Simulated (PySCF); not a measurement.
# C$_{5}$H$_{5}$Cl$_{3}$HfO (SMILES O[c-]12->[Hf+]345([Cl])([Cl])([Cl])<-[cH]([cH]->3[cH]->41)[cH]->52): what the fields show

```tsv
atom	x (Å)	y (Å)	z (Å)
Hf	-0.2868	0.4522	-1.3021
C	0.8795	-0.7099	0.6195
O	1.9579	-1.4614	0.3631
C	0.9425	0.6864	0.8422
C	-0.3870	1.1499	1.0513
C	-1.2634	0.0503	0.9255
C	-0.4854	-1.1018	0.6314
H	1.6914	-2.2740	-0.0848
H	1.8550	1.2785	0.8612
H	-0.6777	2.1805	1.2554
H	-2.3484	0.0802	1.0085
H	-0.8621	-2.1092	0.4580
Cl	1.2512	2.0577	-2.0834
Cl	-2.4299	1.1749	-1.9674
Cl	0.1304	-1.5305	-2.5344
```

Geometry: PBE0-D3(BJ)/def2-SVP; core potentials replace the inner electrons of Hf.

Method: B3LYP/def2-SVPD, SCF density, gas phase, scalar-relativistic core potentials on the heavy atoms in PySCF 2.14.0.

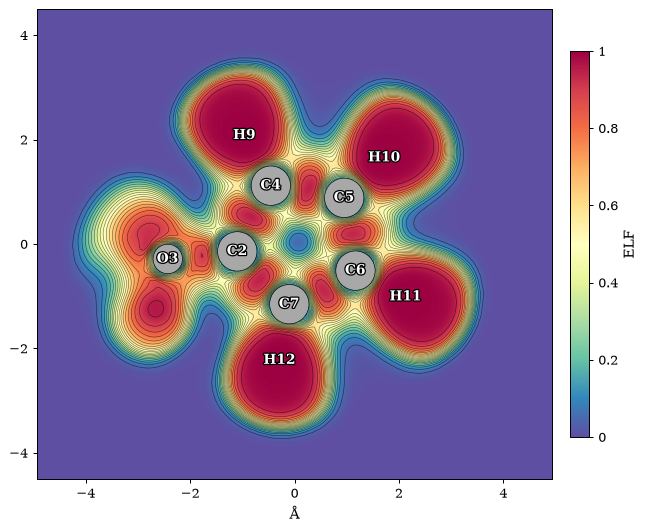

Figure 1. Electron localisation function on the plane of atoms C7, C6 and H11. Grey discs cover the atomic cores.

**What do the fields say about this system?**

Atoms in the plane: C, O and H.
C–O (1.34 Å): the ELF peaks at about 0.90 between the atoms (a polar covalent bond).
C–C (1.41 Å): the ELF peaks at about 0.95 between the atoms; localised, covalent bonding.
C–H (1.09 Å): the ELF climbs to about 1 towards the hydrogen, as it does in any bond to H: a covalent bond by its length.
The ELF also peaks beside O3, away from the bonds: lone-pair regions.

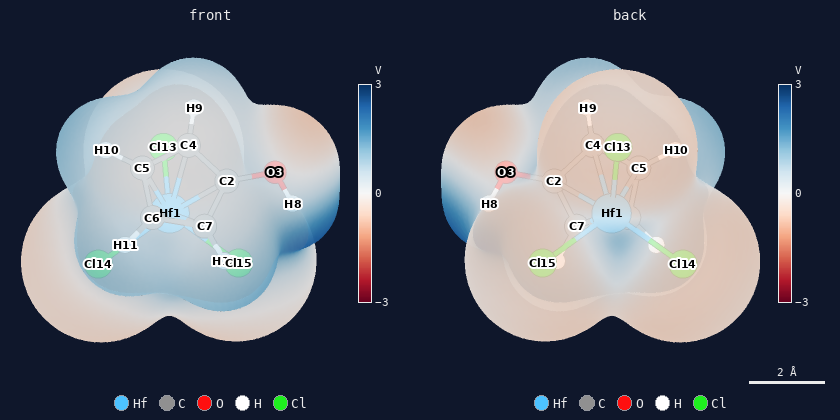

Figure 2. The electrostatic potential painted on the density surface at 0.001 e/bohr³, seen from the front and from behind; the colour scale runs from red (negative) to blue (positive).

**Which sites attract a positive test charge, and which a negative one?**

A positive charge is drawn to the negative regions and a negative charge to the positive ones. The most negative region (about −0.6 V) lies over O3 and Cl13, the most positive (about +2.3 V) over H8.

Run time: the TDDFT B3LYP/def2-SVPD run behind this (15 atoms in its input) took 7 min of wall time on one thread of Arm Neoverse V1, with a peak memory of 1.5 GiB. The host was shared with other jobs, which can slow a run.
